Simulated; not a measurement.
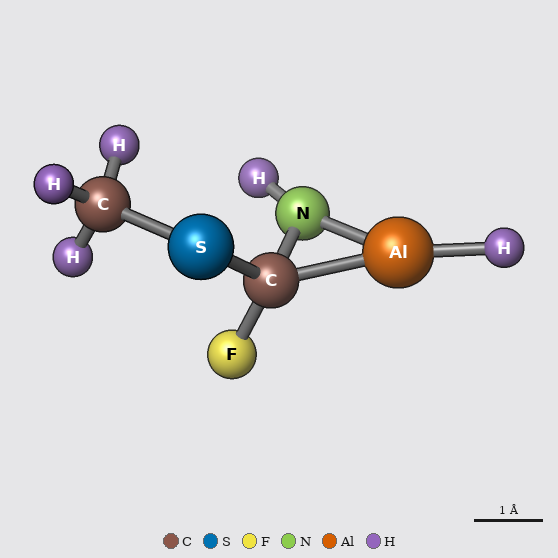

Starting geometry of the run.

The calculation was set up as follows.

```yaml
crystal:
  periodic: [false, false, false]
  atoms:
    - {symbol: C, position_ang: [-1.677997, 0.454863, -0.932167]}
    - {symbol: S, position_ang: [-1.137944, 0.473636, 0.788595]}
    - {symbol: C, position_ang: [0.324502, -0.534045, 0.708801]}
    - {symbol: F, position_ang: [-0.033371, -1.853068, 0.418007]}
    - {symbol: N, position_ang: [1.446664, -0.106279, -0.095940]}
    - {symbol: Al, position_ang: [1.993233, -0.069075, 1.550945]}
    - {symbol: H, position_ang: [-1.870559, -0.565679, -1.262441]}
    - {symbol: H, position_ang: [-0.944754, 0.932481, -1.585062]}
    - {symbol: H, position_ang: [-2.606150, 1.025108, -0.979389]}
    - {symbol: H, position_ang: [1.359337, 0.005806, -1.095018]}
    - {symbol: H, position_ang: [3.212540, 0.179151, 2.504270]}
basis:
  gaussian: {orbitals: "6-31G*"}
hamiltonian: {xc: {name: BLYP}}
md: {timestep: 1 fs, n_steps: 20, ensemble: nvt_nose_hoover, temperature: 1500, initial_velocities: maxwell_boltzmann, seed: 658}
```

It was started with:

```sh
dft run in.yaml --threads 4 --pin off --events-out ev --progress --plain --max-ram 10444MiB
```

Output (its end):

```
mean field -23789.27688935 eV, -874.2398007324 hartree, gradient 1.6e-5 eV, S^2 0.000000; 1 other end points of the search recorded, 0 dependent functions left out
the calculation of the forces begins
reference -23789.27725248 eV, -874.2398140775 hartree; 31, 31 occupied and 77, 77 virtual orbitals, 1272 factors
md step    20: t =    20.00 fs  T =   667.2 K  F+E_penalty+E_count = -23789.27688935 eV  E_kin = 0.776168 eV  conserved = -23788.51380377 eV  (54 SCF iters)
Total energy: -23789.27725248 eV, -874.2398140775 hartree
Atom 0 at    -1.515921     0.497734    -0.984096 Å, force    -0.039990     0.118125    -1.628955 eV/Å
Atom 1 at    -1.103204     0.410538     0.852362 Å, force    -1.333084     1.099380    -0.741071 eV/Å
Atom 2 at     0.355161    -0.550295     0.664792 Å, force     0.518771    -0.445570    -0.699612 eV/Å
Atom 3 at    -0.165159    -1.916000     0.526492 Å, force     1.124570     0.338154    -0.566208 eV/Å
Atom 4 at     1.396141     0.028889    -0.310602 Å, force     0.714924    -1.542153     3.999307 eV/Å
Atom 5 at     1.978425    -0.056664     1.563125 Å, force    -0.744787     0.185903    -2.596281 eV/Å
Atom 6 at    -1.350082    -0.576378    -1.496093 Å, force    -0.698692     2.139210     1.180571 eV/Å
Atom 7 at    -0.865829     1.273260    -1.607044 Å, force    -0.980708    -1.284782     1.338329 eV/Å
Atom 8 at    -2.598172     0.884589    -1.022347 Å, force     1.255732    -0.810209    -0.216466 eV/Å
Atom 9 at     1.226440     0.292054    -1.275323 Å, force    -0.371165     0.065709    -0.343771 eV/Å
Atom 10 at     2.918889     0.368631     2.710381 Å, force     0.554429     0.136233     0.274155 eV/Å
Dipole moment:     0.448409     0.267609    -0.015803 e Å
```

The run converged.

Run time: the calculation behind this (11 atoms in its input) took 39 s (wall time) on 4 threads of Intel Xeon Platinum 8375C. The host was shared with other jobs. The program was a development build.
